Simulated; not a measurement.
Molecular dynamics, with input and output: BNH3OF (part 1 of 3)

- system: BNH3OF
- method: RKS PBE-D4/STO-3G

It belongs to a series of runs on one base structure; here: dynamics from the start. Figures and captions count atoms from 1; the log counts them from 0 in places.

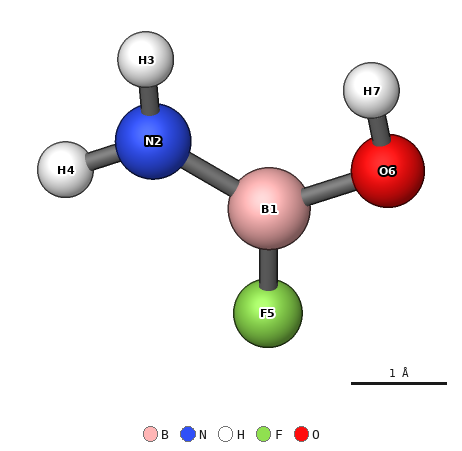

Fig. 1: The input geometry (ball-and-stick view, seen at a tilt; atoms are numbered from 1 in the order of the input). Bond lengths as drawn: B–F 1.34 Å, B–N 1.44 Å, B–O 1.41 Å, H–N 1.04 Å and H–O 1.03 Å.

### The input
```yaml
crystal:
  periodic: [false, false, false]
  atoms:
    - { symbol: B, position_ang: [0.035344, -0.04736, 0.001645] }
    - { symbol: "N", position_ang: [-0.02798, -0.052344, 1.436526] }
    - { symbol: H, position_ang: [-0.877821, -0.274356, 1.997812] }
    - { symbol: H, position_ang: [0.791403, 0.168024, 2.041789] }
    - { symbol: F, position_ang: [1.186134, 0.25252, -0.620455] }
    - { symbol: O, position_ang: [-1.066106, -0.345669, -0.82109] }
    - { symbol: H, position_ang: [-1.849774, -0.547515, -0.187728] }
basis:
  gaussian: { orbitals: STO-3G }
hamiltonian:
  xc: pbe
  dispersion: d4
md:
  timestep: 0.25
  n_steps: 150
  ensemble: nve_milne
  temperature: 700.0
  initial_velocities: maxwell_boltzmann
  seed: 675483
```

Machine: 1 thread of Arm Neoverse V1, 24 GiB of memory available, shared host.

Command:
```bash
dft run input.yaml --threads 1 --pin off --max-ram 2048MiB --backend cpu --events-out ev --progress --plain --runs-dir out
```

### Output
```
Engine: dft, aarch64-unknown-linux-gnu
Functional definition: PBE
  parameter kappa = 0.804
  parameter beta = 0.06672455060314922
  exchange = pbe_x(kappa = kappa, mu = beta*pi^2/3)
  correlation = pbe_c(beta = beta)
347 factors; integrals over basis functions are off by at most 1.8e-5 eV
mean field evaluation 1: about -6877.5041 eV, gradient 2.0e1 eV
mean field evaluation 2: about -6876.2640 eV, gradient 3.0e1 eV
mean field evaluation 4: about -6878.7122 eV, gradient 1.3e0 eV
mean field evaluation 8: about -6878.6406 eV, gradient 6.4e-2 eV
mean field -6878.64063836 eV, -252.7853809497 hartree, gradient 8.0e-6 eV, S^2 0.000000; 0 other end points of the search recorded, 0 dependent functions left out
the calculation of the forces begins
reference -6878.64065644 eV, -252.7853816142 hartree; 16, 16 occupied and 7, 7 virtual orbitals, 347 factors
md step     0: t =     0.00 fs  T =   700.0 K  F+E_penalty+E_count = -6878.72532701 eV  E_kin = 0.452410 eV  conserved = -6878.27291701 eV  (22 SCF iters)
these checks for a lower state are left out or cut short: starts, cluster_reference, orbital_swaps, neighbouring_geometries, increment
347 factors; integrals over basis functions are off by at most 1.9e-5 eV
mean field evaluation 16: about -6878.7125 eV, gradient 1.1e-3 eV
mean field -6878.63490682 eV, -252.7851703196 hartree, gradient 2.6e-5 eV, S^2 0.000000; 0 other end points of the search recorded, 0 dependent functions left out
the calculation of the forces begins
reference -6878.63492486 eV, -252.7851709823 hartree; 16, 16 occupied and 7, 7 virtual orbitals, 347 factors
md step     1: t =     0.25 fs  T =   691.4 K  F+E_penalty+E_count = -6878.71965182 eV  E_kin = 0.446827 eV  conserved = -6878.27282494 eV  (26 SCF iters)
[... from here on the SCF iterations and repeated set-up lines of each step are left out, up to the last step ...]
md step     2: t =     0.50 fs  T =   666.5 K  F+E_penalty+E_count = -6878.70371742 eV  E_kin = 0.430778 eV  conserved = -6878.27293987 eV  (27 SCF iters)
md step     3: t =     0.75 fs  T =   629.2 K  F+E_penalty+E_count = -6878.67961149 eV  E_kin = 0.406664 eV  conserved = -6878.27294707 eV  (27 SCF iters)
md step     4: t =     1.00 fs  T =   583.3 K  F+E_penalty+E_count = -6878.64993664 eV  E_kin = 0.376996 eV  conserved = -6878.27294027 eV  (27 SCF iters)
md step     5: t =     1.25 fs  T =   533.1 K  F+E_penalty+E_count = -6878.61748892 eV  E_kin = 0.344550 eV  conserved = -6878.27293902 eV  (27 SCF iters)
md step     6: t =     1.50 fs  T =   482.8 K  F+E_penalty+E_count = -6878.58498838 eV  E_kin = 0.312042 eV  conserved = -6878.27294606 eV  (29 SCF iters)
md step     7: t =     1.75 fs  T =   436.2 K  F+E_penalty+E_count = -6878.55486570 eV  E_kin = 0.281924 eV  conserved = -6878.27294142 eV  (29 SCF iters)
md step     8: t =     2.00 fs  T =   396.4 K  F+E_penalty+E_count = -6878.52911653 eV  E_kin = 0.256175 eV  conserved = -6878.27294114 eV  (20 SCF iters)
md step     9: t =     2.25 fs  T =   365.6 K  F+E_penalty+E_count = -6878.50920113 eV  E_kin = 0.236257 eV  conserved = -6878.27294463 eV  (21 SCF iters)
md step    10: t =     2.50 fs  T =   345.1 K  F+E_penalty+E_count = -6878.49599200 eV  E_kin = 0.223049 eV  conserved = -6878.27294276 eV  (21 SCF iters)
md step    11: t =     2.75 fs  T =   335.5 K  F+E_penalty+E_count = -6878.48977370 eV  E_kin = 0.216831 eV  conserved = -6878.27294278 eV  (20 SCF iters)
md step    12: t =     3.00 fs  T =   336.3 K  F+E_penalty+E_count = -6878.49026953 eV  E_kin = 0.217327 eV  conserved = -6878.27294212 eV  (21 SCF iters)
md step    13: t =     3.25 fs  T =   346.2 K  F+E_penalty+E_count = -6878.49669131 eV  E_kin = 0.223748 eV  conserved = -6878.27294307 eV  (21 SCF iters)
md step    14: t =     3.50 fs  T =   363.4 K  F+E_penalty+E_count = -6878.50781465 eV  E_kin = 0.234871 eV  conserved = -6878.27294357 eV  (20 SCF iters)
md step    15: t =     3.75 fs  T =   385.4 K  F+E_penalty+E_count = -6878.52205210 eV  E_kin = 0.249112 eV  conserved = -6878.27293961 eV  (20 SCF iters)
md step    16: t =     4.00 fs  T =   409.4 K  F+E_penalty+E_count = -6878.53752918 eV  E_kin = 0.264586 eV  conserved = -6878.27294329 eV  (29 SCF iters)
md step    17: t =     4.25 fs  T =   432.0 K  F+E_penalty+E_count = -6878.55217661 eV  E_kin = 0.279232 eV  conserved = -6878.27294478 eV  (29 SCF iters)
md step    18: t =     4.50 fs  T =   450.1 K  F+E_penalty+E_count = -6878.56383101 eV  E_kin = 0.290892 eV  conserved = -6878.27293897 eV  (23 SCF iters)
md step    19: t =     4.75 fs  T =   460.2 K  F+E_penalty+E_count = -6878.57037200 eV  E_kin = 0.297428 eV  conserved = -6878.27294438 eV  (27 SCF iters)
md step    20: t =     5.00 fs  T =   459.5 K  F+E_penalty+E_count = -6878.56990982 eV  E_kin = 0.296964 eV  conserved = -6878.27294604 eV  (27 SCF iters)
md step    21: t =     5.25 fs  T =   445.7 K  F+E_penalty+E_count = -6878.56102411 eV  E_kin = 0.288084 eV  conserved = -6878.27293971 eV  (27 SCF iters)
md step    22: t =     5.50 fs  T =   417.9 K  F+E_penalty+E_count = -6878.54305117 eV  E_kin = 0.270106 eV  conserved = -6878.27294560 eV  (26 SCF iters)
md step    23: t =     5.75 fs  T =   376.6 K  F+E_penalty+E_count = -6878.51637540 eV  E_kin = 0.243428 eV  conserved = -6878.27294759 eV  (26 SCF iters)
md step    24: t =     6.00 fs  T =   324.5 K  F+E_penalty+E_count = -6878.48265405 eV  E_kin = 0.209711 eV  conserved = -6878.27294319 eV  (26 SCF iters)
md step    25: t =     6.25 fs  T =   266.0 K  F+E_penalty+E_count = -6878.44487963 eV  E_kin = 0.171931 eV  conserved = -6878.27294851 eV  (26 SCF iters)
md step    26: t =     6.50 fs  T =   207.7 K  F+E_penalty+E_count = -6878.40716727 eV  E_kin = 0.134216 eV  conserved = -6878.27295095 eV  (26 SCF iters)
md step    27: t =     6.75 fs  T =   156.7 K  F+E_penalty+E_count = -6878.37422466 eV  E_kin = 0.101275 eV  conserved = -6878.27295013 eV  (26 SCF iters)
md step    28: t =     7.00 fs  T =   120.1 K  F+E_penalty+E_count = -6878.35054584 eV  E_kin = 0.077593 eV  conserved = -6878.27295257 eV  (21 SCF iters)
md step    29: t =     7.25 fs  T =   102.9 K  F+E_penalty+E_count = -6878.33947793 eV  E_kin = 0.066524 eV  conserved = -6878.27295364 eV  (20 SCF iters)
md step    30: t =     7.50 fs  T =   107.5 K  F+E_penalty+E_count = -6878.34244336 eV  E_kin = 0.069488 eV  conserved = -6878.27295527 eV  (21 SCF iters)
md step    31: t =     7.75 fs  T =   132.5 K  F+E_penalty+E_count = -6878.35856756 eV  E_kin = 0.085616 eV  conserved = -6878.27295169 eV  (21 SCF iters)
md step    32: t =     8.00 fs  T =   173.1 K  F+E_penalty+E_count = -6878.38483733 eV  E_kin = 0.111888 eV  conserved = -6878.27294962 eV  (20 SCF iters)
md step    33: t =     8.25 fs  T =   222.5 K  F+E_penalty+E_count = -6878.41676543 eV  E_kin = 0.143813 eV  conserved = -6878.27295268 eV  (27 SCF iters)
md step    34: t =     8.50 fs  T =   272.9 K  F+E_penalty+E_count = -6878.44933488 eV  E_kin = 0.176390 eV  conserved = -6878.27294463 eV  (27 SCF iters)
md step    35: t =     8.75 fs  T =   317.2 K  F+E_penalty+E_count = -6878.47793573 eV  E_kin = 0.204994 eV  conserved = -6878.27294209 eV  (27 SCF iters)
md step    36: t =     9.00 fs  T =   349.9 K  F+E_penalty+E_count = -6878.49908403 eV  E_kin = 0.226136 eV  conserved = -6878.27294825 eV  (27 SCF iters)
md step    37: t =     9.25 fs  T =   368.0 K  F+E_penalty+E_count = -6878.51079811 eV  E_kin = 0.237858 eV  conserved = -6878.27294047 eV  (23 SCF iters)
md step    38: t =     9.50 fs  T =   370.9 K  F+E_penalty+E_count = -6878.51264047 eV  E_kin = 0.239701 eV  conserved = -6878.27293964 eV  (28 SCF iters)
md step    39: t =     9.75 fs  T =   359.8 K  F+E_penalty+E_count = -6878.50551307 eV  E_kin = 0.232566 eV  conserved = -6878.27294711 eV  (28 SCF iters)
md step    40: t =    10.00 fs  T =   337.9 K  F+E_penalty+E_count = -6878.49130552 eV  E_kin = 0.218365 eV  conserved = -6878.27294085 eV  (29 SCF iters)
md step    41: t =    10.25 fs  T =   308.8 K  F+E_penalty+E_count = -6878.47250168 eV  E_kin = 0.199561 eV  conserved = -6878.27294050 eV  (29 SCF iters)
md step    42: t =    10.50 fs  T =   276.7 K  F+E_penalty+E_count = -6878.45180502 eV  E_kin = 0.178859 eV  conserved = -6878.27294605 eV  (29 SCF iters)
md step    43: t =    10.75 fs  T =   245.8 K  F+E_penalty+E_count = -6878.43182151 eV  E_kin = 0.158879 eV  conserved = -6878.27294212 eV  (29 SCF iters)
md step    44: t =    11.00 fs  T =   219.5 K  F+E_penalty+E_count = -6878.41483284 eV  E_kin = 0.141891 eV  conserved = -6878.27294196 eV  (20 SCF iters)
md step    45: t =    11.25 fs  T =   200.7 K  F+E_penalty+E_count = -6878.40264362 eV  E_kin = 0.129699 eV  conserved = -6878.27294421 eV  (21 SCF iters)
md step    46: t =    11.50 fs  T =   191.2 K  F+E_penalty+E_count = -6878.39650280 eV  E_kin = 0.123559 eV  conserved = -6878.27294344 eV  (21 SCF iters)
md step    47: t =    11.75 fs  T =   192.1 K  F+E_penalty+E_count = -6878.39709851 eV  E_kin = 0.124155 eV  conserved = -6878.27294325 eV  (20 SCF iters)
md step    48: t =    12.00 fs  T =   203.7 K  F+E_penalty+E_count = -6878.40458750 eV  E_kin = 0.131646 eV  conserved = -6878.27294175 eV  (21 SCF iters)
md step    49: t =    12.25 fs  T =   225.4 K  F+E_penalty+E_count = -6878.41865034 eV  E_kin = 0.145706 eV  conserved = -6878.27294418 eV  (21 SCF iters)
md step    50: t =    12.50 fs  T =   256.3 K  F+E_penalty+E_count = -6878.43856501 eV  E_kin = 0.165621 eV  conserved = -6878.27294394 eV  (21 SCF iters)
md step    51: t =    12.75 fs  T =   294.5 K  F+E_penalty+E_count = -6878.46326455 eV  E_kin = 0.190325 eV  conserved = -6878.27293927 eV  (21 SCF iters)
md step    52: t =    13.00 fs  T =   338.0 K  F+E_penalty+E_count = -6878.49138369 eV  E_kin = 0.218439 eV  conserved = -6878.27294456 eV  (29 SCF iters)
md step    53: t =    13.25 fs  T =   384.3 K  F+E_penalty+E_count = -6878.52130099 eV  E_kin = 0.248357 eV  conserved = -6878.27294427 eV  (29 SCF iters)
md step    54: t =    13.50 fs  T =   430.5 K  F+E_penalty+E_count = -6878.55117201 eV  E_kin = 0.278234 eV  conserved = -6878.27293773 eV  (28 SCF iters)
md step    55: t =    13.75 fs  T =   473.5 K  F+E_penalty+E_count = -6878.57897638 eV  E_kin = 0.306031 eV  conserved = -6878.27294502 eV  (27 SCF iters)
md step    56: t =    14.00 fs  T =   510.1 K  F+E_penalty+E_count = -6878.60260602 eV  E_kin = 0.329661 eV  conserved = -6878.27294525 eV  (23 SCF iters)
md step    57: t =    14.25 fs  T =   537.0 K  F+E_penalty+E_count = -6878.62000444 eV  E_kin = 0.347066 eV  conserved = -6878.27293808 eV  (27 SCF iters)
md step    58: t =    14.50 fs  T =   551.5 K  F+E_penalty+E_count = -6878.62938075 eV  E_kin = 0.356435 eV  conserved = -6878.27294585 eV  (27 SCF iters)
md step    59: t =    14.75 fs  T =   551.7 K  F+E_penalty+E_count = -6878.62949336 eV  E_kin = 0.356547 eV  conserved = -6878.27294622 eV  (25 SCF iters)
md step    60: t =    15.00 fs  T =   537.0 K  F+E_penalty+E_count = -6878.61997645 eV  E_kin = 0.347036 eV  conserved = -6878.27294013 eV  (26 SCF iters)
md step    61: t =    15.25 fs  T =   508.6 K  F+E_penalty+E_count = -6878.60164568 eV  E_kin = 0.328698 eV  conserved = -6878.27294734 eV  (26 SCF iters)
md step    62: t =    15.50 fs  T =   469.9 K  F+E_penalty+E_count = -6878.57667569 eV  E_kin = 0.303727 eV  conserved = -6878.27294856 eV  (26 SCF iters)
md step    63: t =    15.75 fs  T =   426.4 K  F+E_penalty+E_count = -6878.54854193 eV  E_kin = 0.275596 eV  conserved = -6878.27294582 eV  (26 SCF iters)
md step    64: t =    16.00 fs  T =   384.8 K  F+E_penalty+E_count = -6878.52163002 eV  E_kin = 0.248679 eV  conserved = -6878.27295112 eV  (26 SCF iters)
md step    65: t =    16.25 fs  T =   352.1 K  F+E_penalty+E_count = -6878.50049839 eV  E_kin = 0.227545 eV  conserved = -6878.27295296 eV  (26 SCF iters)
md step    66: t =    16.50 fs  T =   334.2 K  F+E_penalty+E_count = -6878.48893603 eV  E_kin = 0.215983 eV  conserved = -6878.27295320 eV  (26 SCF iters)
md step    67: t =    16.75 fs  T =   334.4 K  F+E_penalty+E_count = -6878.48906171 eV  E_kin = 0.216108 eV  conserved = -6878.27295325 eV  (20 SCF iters)
md step    68: t =    17.00 fs  T =   352.5 K  F+E_penalty+E_count = -6878.50074999 eV  E_kin = 0.227797 eV  conserved = -6878.27295290 eV  (20 SCF iters)
md step    69: t =    17.25 fs  T =   384.8 K  F+E_penalty+E_count = -6878.52161853 eV  E_kin = 0.248665 eV  conserved = -6878.27295382 eV  (27 SCF iters)
md step    70: t =    17.50 fs  T =   424.9 K  F+E_penalty+E_count = -6878.54758053 eV  E_kin = 0.274633 eV  conserved = -6878.27294748 eV  (27 SCF iters)
md step    71: t =    17.75 fs  T =   465.5 K  F+E_penalty+E_count = -6878.57376764 eV  E_kin = 0.300822 eV  conserved = -6878.27294545 eV  (27 SCF iters)
md step    72: t =    18.00 fs  T =   499.1 K  F+E_penalty+E_count = -6878.59554396 eV  E_kin = 0.322596 eV  conserved = -6878.27294831 eV  (27 SCF iters)
md step    73: t =    18.25 fs  T =   520.5 K  F+E_penalty+E_count = -6878.60932015 eV  E_kin = 0.336380 eV  conserved = -6878.27294053 eV  (26 SCF iters)
md step    74: t =    18.50 fs  T =   526.2 K  F+E_penalty+E_count = -6878.61301069 eV  E_kin = 0.340070 eV  conserved = -6878.27294035 eV  (22 SCF iters)
md step    75: t =    18.75 fs  T =   515.5 K  F+E_penalty+E_count = -6878.60612510 eV  E_kin = 0.333179 eV  conserved = -6878.27294590 eV  (26 SCF iters)
md step    76: t =    19.00 fs  T =   489.9 K  F+E_penalty+E_count = -6878.58956562 eV  E_kin = 0.316626 eV  conserved = -6878.27293959 eV  (26 SCF iters)
md step    77: t =    19.25 fs  T =   452.3 K  F+E_penalty+E_count = -6878.56525974 eV  E_kin = 0.292319 eV  conserved = -6878.27294048 eV  (28 SCF iters)
md step    78: t =    19.50 fs  T =   406.6 K  F+E_penalty+E_count = -6878.53573766 eV  E_kin = 0.262792 eV  conserved = -6878.27294558 eV  (28 SCF iters)
md step    79: t =    19.75 fs  T =   357.1 K  F+E_penalty+E_count = -6878.50373598 eV  E_kin = 0.230795 eV  conserved = -6878.27294096 eV  (28 SCF iters)
md step    80: t =    20.00 fs  T =   307.8 K  F+E_penalty+E_count = -6878.47188418 eV  E_kin = 0.198943 eV  conserved = -6878.27294157 eV  (28 SCF iters)
md step    81: t =    20.25 fs  T =   262.3 K  F+E_penalty+E_count = -6878.44247769 eV  E_kin = 0.169533 eV  conserved = -6878.27294434 eV  (20 SCF iters)
md step    82: t =    20.50 fs  T =   223.4 K  F+E_penalty+E_count = -6878.41734259 eV  E_kin = 0.144400 eV  conserved = -6878.27294224 eV  (21 SCF iters)
md step    83: t =    20.75 fs  T =   193.2 K  F+E_penalty+E_count = -6878.39778454 eV  E_kin = 0.124842 eV  conserved = -6878.27294227 eV  (21 SCF iters)
md step    84: t =    21.00 fs  T =   172.7 K  F+E_penalty+E_count = -6878.38458591 eV  E_kin = 0.111643 eV  conserved = -6878.27294242 eV  (21 SCF iters)
md step    85: t =    21.25 fs  T =   162.6 K  F+E_penalty+E_count = -6878.37803929 eV  E_kin = 0.105096 eV  conserved = -6878.27294314 eV  (20 SCF iters)
md step    86: t =    21.50 fs  T =   162.6 K  F+E_penalty+E_count = -6878.37800333 eV  E_kin = 0.105061 eV  conserved = -6878.27294268 eV  (20 SCF iters)
md step    87: t =    21.75 fs  T =   171.8 K  F+E_penalty+E_count = -6878.38394915 eV  E_kin = 0.111009 eV  conserved = -6878.27294048 eV  (20 SCF iters)
md step    88: t =    22.00 fs  T =   188.9 K  F+E_penalty+E_count = -6878.39499947 eV  E_kin = 0.122056 eV  conserved = -6878.27294374 eV  (21 SCF iters)
md step    89: t =    22.25 fs  T =   212.0 K  F+E_penalty+E_count = -6878.40996147 eV  E_kin = 0.137018 eV  conserved = -6878.27294303 eV  (21 SCF iters)
md step    90: t =    22.50 fs  T =   238.9 K  F+E_penalty+E_count = -6878.42734765 eV  E_kin = 0.154408 eV  conserved = -6878.27293935 eV  (21 SCF iters)
md step    91: t =    22.75 fs  T =   266.8 K  F+E_penalty+E_count = -6878.44540760 eV  E_kin = 0.172463 eV  conserved = -6878.27294445 eV  (28 SCF iters)
```

Timing: the PBE-D4/STO-3G dynamics run behind this (7 atoms in its input) took 2.3 min on one thread of Arm Neoverse V1. The machine was shared with other jobs. The program was a development build.
